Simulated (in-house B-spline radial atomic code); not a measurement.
The americium ion Am⁵⁷⁺; electrons: [Kr] 4d2 (open shells shared over both j by 2j + 1). Level of theory: Dirac-Hartree-Fock, average of configuration, Fermi nucleus, basis-set limit. Computed with an in-house B-spline radial code.

```
Z = 95
electrons = 38.0
configuration = [Kr] 4d2
hamiltonian = dirac
method = hf
spin_polarised = False
nucleus = fermi
rms_radius = 5.9048
mass_number = 243
atomic_mass = 243.061379889
speed_of_light = 137.035999084
```

Wanted: the number of electrons inside radius r (solid) and the radial density 4πr²ρ (dashed).

The count levels off at 38 electrons. Half of them lie within 0.124 bohr, 90 % within 0.322 bohr and 99 % within 0.471 bohr. The radial density has minima at 0.017 and 0.072 bohr, where the count stands at 2.1 and 10.8; these part the shells that the density resolves.

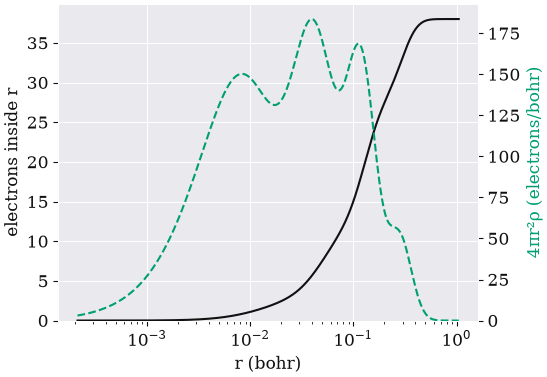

Timing: a run of the calculation behind this took 0.73 s on one thread (processor not recorded).
